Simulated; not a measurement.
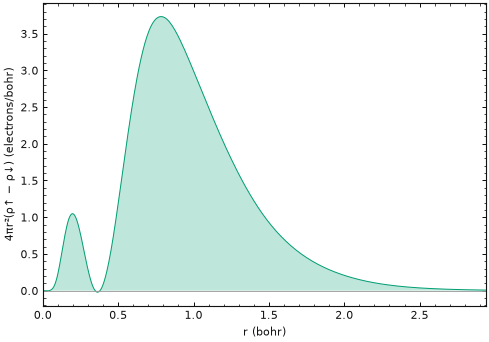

The Md⁴⁺ ion; electrons: [Rn] 5f11 (high spin). All numbers are computed, not measured: scalar-relativistic Kohn-Sham, SCAN, spin-polarised, spherical densities, finite nucleus (the in-house radial solver).

The plot shows the radial spin density.

Read the plot.

Answer. The curve integrates to 3 unpaired electrons, held by 5f (+3). Its largest value, 3.73 electrons/bohr, lies near r = 0.78 bohr. Regions of the opposite sign are negligible.

The run behind this needed 0.29 s of wall time on one thread (processor not recorded).
